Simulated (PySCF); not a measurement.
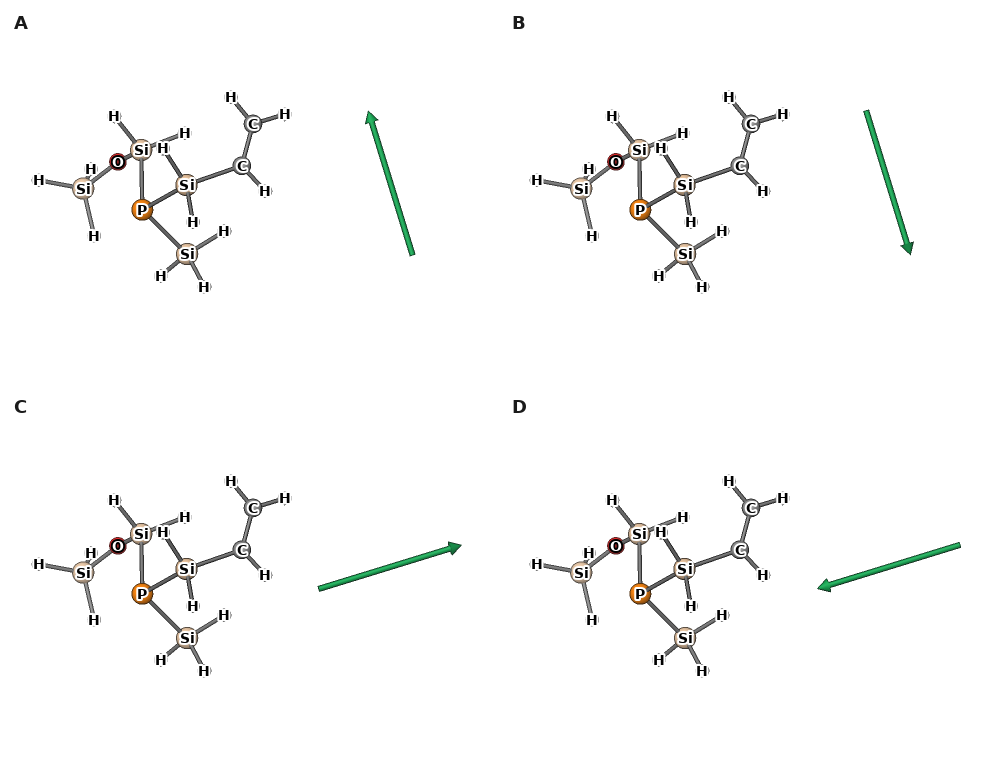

The same molecule four times, each with an arrow. The geometry was computed by an optimisation with GFN2-xTB. No frequency run is at hand to confirm it as a minimum. Method: PBE0/pcSseg-1, gas phase (PySCF 2.14.0).

Question: Which arrow points along the dipole moment, from the negative to the positive end?

Answer: C. The dipole moment is 1.16 D.

The geometry is semi-empirical. Around P, Si such bond lengths and angles can be off by a tenth of an ångström or more and by several degrees, and values that hang on the shape move with them.

Run time: the PBE0/pcSseg-1 NMR shielding run behind this (21 atoms in its input) took 47 s on one thread of Arm Neoverse V2, with a peak memory of 1 GiB. The host was shared, so the time is rough.
